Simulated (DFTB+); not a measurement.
**DFTB2 run of C7H8 (2,5-norbornadiene)**

Aim: the energy difference between two shapes of C7H8 (2,5-norbornadiene) at DFTB2, from 2 runs. 

The calculation is run with DFTB+ 25.1.

9 further runs of the same task are left out: 9 set aside as unsound or not needed.

## (1) The molecule

The species is C7H8 (15 atoms), meant as a singlet with charge 0. SMILES: `C1=CC2C=CC1C2`. Geometry: optimised at DFTB2. This is one conformer, not always the lowest.

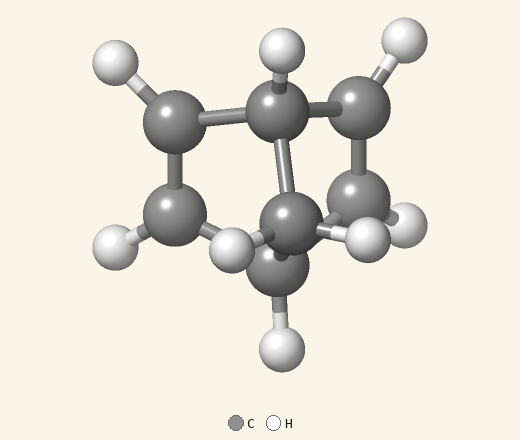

The structure, seen from a chosen angle (carbon grey, hydrogen white).

## (2) The harmonic vibrations at DFTB2

start.gen

```
15 C
C H
   1  1     -0.349069     -0.448489      1.394722
   2  1      0.832001     -0.863968      0.910810
   3  1      1.053818     -0.133186     -0.410064
   4  1     -0.023543     -0.656834     -1.355076
   5  1     -1.204605     -0.241327     -0.871169
   6  1     -0.910655      0.557902      0.394842
   7  1      0.409672      1.215306     -0.043584
   8  2     -0.858548     -0.790335      2.303442
   9  2      1.501751     -1.620617      1.336389
  10  2      2.091148     -0.126105     -0.801091
  11  2      0.155662     -1.294750     -2.228660
  12  2     -2.204606     -0.464336     -1.261638
  13  2     -1.723769      1.215954      0.762020
  14  2      0.299231      1.901918     -0.902641
  15  2      0.931426      1.748879      0.771699
```

dftb_in.hsd

```
Geometry = GenFormat {
  <<< "start.gen"
}

Driver = SecondDerivatives {
  Delta = 0.001
}

Hamiltonian = DFTB {
  SCC = Yes
  SlaterKosterFiles = Type2FileNames {
    Prefix = "slakos/"
    Separator = ""
    Suffix = ".spl"
    LowerCaseTypeName = Yes
  }
  MaxAngularMomentum {
    C = "p"
    H = "s"
  }
  SCCTolerance = 1e-09
  Filling = Fermi {
    Temperature [K] = 300
  }
}

Options {
  WriteResultsTag = Yes
}

ParserOptions {
  ParserVersion = 14
}
```

Launch:

```sh
$ dftb+ > dftb.out && modes > modes.log
```

What it wrote:

```text
|  DFTB+ development version (commit: a23bfb2)

Reading input file 'dftb_in.hsd'
Parser version: 14

--------------------------------------------------------------------------------
Reading SK-files:
./slakos/cc.spl
./slakos/ch.spl
./slakos/hh.spl
Done.

Processed input in HSD format written to 'dftb_pin.hsd'

[... 33 lines left out ...]
 iSCC Total electronic   Diff electronic      SCC error
[... 127 lines left out ...]
 iSCC Total electronic   Diff electronic      SCC error
[... 127 lines left out ...]
 iSCC Total electronic   Diff electronic      SCC error
[... 127 lines left out ...]
 iSCC Total electronic   Diff electronic      SCC error
[... 127 lines left out ...]
 iSCC Total electronic   Diff electronic      SCC error
[... 127 lines left out ...]
 iSCC Total electronic   Diff electronic      SCC error
[... 127 lines left out ...]
 iSCC Total electronic   Diff electronic      SCC error
[... 127 lines left out ...]
 iSCC Total electronic   Diff electronic      SCC error
[... 127 lines left out ...]
 iSCC Total electronic   Diff electronic      SCC error
[... 127 lines left out ...]
 iSCC Total electronic   Diff electronic      SCC error
[... 127 lines left out ...]
 iSCC Total electronic   Diff electronic      SCC error
[... 47 lines left out ...]
 iSCC Total electronic   Diff electronic      SCC error
[... 15 lines left out ...]
 iSCC Total electronic   Diff electronic      SCC error
[... 15 lines left out ...]
 iSCC Total electronic   Diff electronic      SCC error
[... 15 lines left out ...]
 iSCC Total electronic   Diff electronic      SCC error
[... 15 lines left out ...]
 iSCC Total electronic   Diff electronic      SCC error
[... 15 lines left out ...]
 iSCC Total electronic   Diff electronic      SCC error
[... 6 lines left out ...]
Total Energy:                      -14.9719115145 H         -407.4064 eV
Extrapolated to 0K:                -14.9719115145 H         -407.4064 eV
Total Mermin free energy:          -14.9719115145 H         -407.4064 eV
Force related energy:              -14.9719115145 H         -407.4064 eV

--------------------------------------------------------------------------------

***  Geometry step: 89

 iSCC Total electronic   Diff electronic      SCC error
    1   -0.15321638E+02    0.00000000E+00    0.22637510E-03
    2   -0.15321638E+02    0.12782660E-03    0.16310957E-03
    3   -0.15321638E+02   -0.94049746E-09    0.13790428E-04
[... 5 lines of this table left out ...]
    9   -0.15321638E+02   -0.71054274E-14    0.24672697E-09

Total Energy:                      -14.9719115145 H         -407.4064 eV
Extrapolated to 0K:                -14.9719115145 H         -407.4064 eV
Total Mermin free energy:          -14.9719115145 H         -407.4064 eV
Force related energy:              -14.9719115145 H         -407.4064 eV

Second derivatives completed
Hessian matrix written to hessian.out
Born charges matrix written to born.out

--------------------------------------------------------------------------------
--------------------------------------------------------------------------------
Pre-SCC initialisation                 +       0.01 (  1.8%)       0.01 (  0.9%)
SCC                                    +       0.52 ( 89.0%)       1.34 ( 95.9%)
Post-SCC processing                    +       0.05 (  8.7%)       0.04 (  3.0%)
--------------------------------------------------------------------------------
Missing                                +       0.00 (  0.5%)       0.00 (  0.2%)
Total                                  =       0.58 (100.0%)       1.40 (100.0%)
--------------------------------------------------------------------------------
```

It wrote modes.log:

```text
|  DFTB+ (MODES 0.03)

Interpreting input file 'modes_in.hsd'
--------------------------------------------------------------------------------
--------------------------------------------------------------------------------

Starting main program

 Vibrational modes
      freq.
Mode  cm-1
    1   -0.00
    2   -0.00
    3   -0.00
    4    0.00
    5    0.00
    6    0.00
    7  442.13
    8  445.75
    9  487.00
   10  557.03
   11  666.09
   12  742.03
   13  743.62
   14  825.62
   15  840.05
   16  866.02
   17  881.01
   18  958.08
   19  959.83
   20  963.56
   21  986.70
   22  994.61
   23 1020.09
   24 1046.50
   25 1075.26
   26 1128.91
   27 1190.61
   28 1236.46
   29 1244.02
   30 1265.27
   31 1285.11
   32 1293.81
   33 1362.03
   34 1368.50
   35 1468.74
   36 1765.90
   37 1811.43
   38 2896.48
   39 2937.50
   40 2942.78
   41 2996.43
   42 3057.02
   43 3057.80
   44 3084.95
   45 3087.74
```

It took 1.4 s on 1 thread of Intel Xeon Platinum 8488C (Sapphire Rapids), shared host.

## (3) The distorted shape: energy and forces at DFTB2

input.xyz

```xyz
15

C      0.057447    -0.772356     1.206657
C      1.222757    -1.181776     0.729487
C      1.448907    -0.455616    -0.588753
C      0.370457    -0.975706    -1.527953
C     -0.794653    -0.565076    -1.050993
C     -0.507123     0.232384     0.212647
C      0.810897     0.897324    -0.224463
H     -0.457623    -1.083856     2.095287
H      1.899747    -1.912306     1.129647
H      2.465117    -0.457726    -0.972713
H      0.571657    -1.591926    -2.383193
H     -1.783403    -0.761736    -1.419163
H     -1.710340     1.188190     0.754840
H      0.696507     1.565834    -1.077643
H      1.324717     1.413864     0.586037
```

dftb_in.hsd

```
Geometry = xyzFormat {
  <<< "input.xyz"
}

Hamiltonian = DFTB {
  SCC = Yes
  SlaterKosterFiles = Type2FileNames {
    Prefix = "slakos/"
    Separator = ""
    Suffix = ".spl"
    LowerCaseTypeName = Yes
  }
  MaxAngularMomentum {
    C = "p"
    H = "s"
  }
  SCCTolerance = 1e-08
  MaxSCCIterations = 300
  Filling = Fermi {
    Temperature [Kelvin] = 300
  }
  SpinPolarisation = Colinear {
    UnpairedElectrons = 0
  }
  SpinConstants {
    ShellResolvedSpin = No
    C = -0.023
    H = -0.072
  }
}

Analysis {
  PrintForces = Yes
}

Options {
  WriteResultsTag = Yes
}

ParserOptions {
  ParserVersion = 14
}
```

Launch:

```sh
$ dftb+ > output.log
```

What it wrote:

```text
|  DFTB+ development version (commit: a23bfb2)

Reading input file 'dftb_in.hsd'
Parser version: 14

--------------------------------------------------------------------------------
Reading SK-files:
./slakos/cc.spl
./slakos/ch.spl
./slakos/hh.spl
Done.

Processed input in HSD format written to 'dftb_pin.hsd'

Starting initialization...
--------------------------------------------------------------------------------
OpenMP threads:              1
Chosen random seed:          262993691
Current stacksize:           unlimited
Mode:                        Static calculation
Self consistent charges:     Yes
SCC-tolerance:                 0.100000E-07
Max. scc iterations:                    300
Shell resolved Hubbard:      No
Spin polarisation:           Yes
Nr. of up electrons:            18.000000
Nr. of down electrons:          18.000000
Periodic boundaries:         No
Electronic solver:           Relatively robust
Mixer:                       Broyden mixer
Mixing parameter:                  0.200000
Nr. of chrg. vec. in memory:            300
Max. SCC-cycles:                        300
Electronic temperature:              0.950045E-03 H      0.258520E-01 eV
Initial charges:             Set automatically (system chrg:   0.000E+00)
Included shells:             C:  s, p
                             H:  s
Spin coupling constants:     C   1(s)-1(s):  -0.230000E-01
                             C   1(s)-2(p):  -0.230000E-01
                             C   2(p)-1(s):  -0.230000E-01
                             C   2(p)-2(p):  -0.230000E-01
                             H   1(s)-1(s):  -0.720000E-01
Extra options:
                             Mulliken analysis
                             Force calculation
Force type                   original

--------------------------------------------------------------------------------

***  Geometry step: 0

 iSCC Total electronic   Diff electronic      SCC error
    1   -0.15287452E+02    0.00000000E+00    0.45729959E+00
    2   -0.15289068E+02   -0.15287452E+02    0.37941707E-01
    3   -0.15291456E+02   -0.16160992E-02    0.25106214E-01
    4   -0.15292511E+02   -0.23875995E-02    0.12385377E-01
    5   -0.15292577E+02   -0.10556309E-02    0.12218621E-02
    6   -0.15292578E+02   -0.65853101E-04    0.53324194E-03
    7   -0.15292578E+02   -0.67972355E-06    0.17712610E-03
    8   -0.15292578E+02   -0.27034867E-07    0.22051923E-04
    9   -0.15292578E+02   -0.19215687E-07    0.18647595E-05
   10   -0.15292578E+02   -0.18317436E-09    0.51079826E-06
   11   -0.15292578E+02   -0.84021679E-12    0.86243508E-07
   12   -0.15292578E+02   -0.14388490E-12    0.17423361E-07
   13   -0.15292578E+02   -0.88817842E-14    0.11944082E-07
   14   -0.15292578E+02    0.00000000E+00    0.14039349E-08

Total Energy:                      -14.8992118853 H         -405.4282 eV
Extrapolated to 0K:                -14.8992118853 H         -405.4282 eV
Total Mermin free energy:          -14.8992118853 H         -405.4282 eV
Force related energy:              -14.8992118853 H         -405.4282 eV

--------------------------------------------------------------------------------
--------------------------------------------------------------------------------
SCC                                    +       0.01 ( 86.2%)       0.03 ( 92.6%)
--------------------------------------------------------------------------------
Missing                                +       0.00 ( 13.8%)       0.00 (  7.4%)
Total                                  =       0.01 (100.0%)       0.03 (100.0%)
--------------------------------------------------------------------------------
```

detailed.out:

```text
Fermi distribution function

Calculation with static geometry

********************************************************************************
 iSCC Total electronic   Diff electronic      SCC error
   14   -0.15292578E+02    0.00000000E+00    0.14039349E-08
********************************************************************************

 Total charge:    -0.00000000

 Atomic gross charges (e)
 Atom           Charge
    1      -0.09818892
    2      -0.11284865
    3       0.00979963
    4      -0.11297769
    5      -0.09823702
    6       0.05950517
    7      -0.08886222
    8       0.08682126
    9       0.08572837
   10       0.05102228
   11       0.08576248
   12       0.08677893
   13      -0.06540093
   14       0.05556240
   15       0.05553489

Nr. of electrons (up):     18.00000000
Atom populations (up)
 Atom       Population
    1       2.04909446
    2       2.05642432
    3       1.99510018
    4       2.05648884
    5       2.04911851
    6       1.97024742
    7       2.04443111
    8       0.45658937
    9       0.45713581
   10       0.47448886
   11       0.45711876
   12       0.45661054
   13       0.53270046
   14       0.47221880
   15       0.47223255

[... 149 lines left out ...]
Band energy:                        -7.3101236082 H         -198.9186 eV
[... 5 lines left out ...]
Spin  down
Fermi level:                        -0.1404062871 H           -3.8206 eV
Band energy:                        -7.3101236082 H         -198.9186 eV
TS:                                  0.0000000000 H            0.0000 eV
Band free energy (E-TS):            -7.3101236082 H         -198.9186 eV
Extrapolated E(0K):                 -7.3101236082 H         -198.9186 eV
Input / Output electrons (down):     18.0000000000     18.0000000000

Energy H0:                         -15.2981656372 H         -416.2843 eV
Energy SCC:                          0.0055877170 H            0.1520 eV
Energy SPIN:                         0.0000000000 H            0.0000 eV
Total Electronic energy:           -15.2925779202 H         -416.1322 eV
Repulsive energy:                    0.3933660348 H           10.7040 eV
Total energy:                      -14.8992118853 H         -405.4282 eV
Extrapolated to 0:                 -14.8992118853 H         -405.4282 eV
Total Mermin free energy:          -14.8992118853 H         -405.4282 eV
Force related energy:              -14.8992118853 H         -405.4282 eV

Non-constrained calculation

SCC converged

Total Forces
    1     -0.022704220964      0.014620273547      0.004919141581
    2      0.014288784418      0.003249028451     -0.014262017962
    3     -0.012069610047      0.001233520719      0.004711706893
[... 11 lines of this table left out ...]
   15      0.004708439400      0.005288255450      0.005699321989

Maximal derivative component:        0.729744E-01 au

Dipole moment:    0.32474021   -0.17318481   -0.13835169 au
Dipole moment:    0.82540735   -0.44019191   -0.35165495 Debye
```

Wall time 0.06 s (1 thread of Intel Xeon Platinum 8488C (Sapphire Rapids), shared host).

## (4) Outcome

Level: DFTB2.

| quantity | value |
| --- | --- |
| first shape: total energy | -14.97191 Eh |
| first shape: lowest harmonic wavenumber | 442 cm⁻¹ |
| first shape: highest harmonic wavenumber | 3088 cm⁻¹ |
| first shape: zero-point energy | 334.8 kJ/mol |
| distorted shape: total energy | -14.89921 Eh |
| distorted shape: dipole moment | 1.00 D |
| distorted shape: HOMO energy | -6.22 eV |
| distorted shape: LUMO energy | -1.42 eV |
| distorted shape: HOMO–LUMO gap | 4.81 eV |
| distorted shape: largest force on an atom | 5.079 eV/Å |
| energy change with the atoms displaced | 1.978 eV |

What this shows: With the atoms displaced the energy rises by 1.98 eV (191 kJ/mol). All 39 modes (first shape) are real, so the shape is a minimum at this level. The dipole (distorted shape) comes from point charges on the atoms alone, without atomic dipoles, so it is partial.
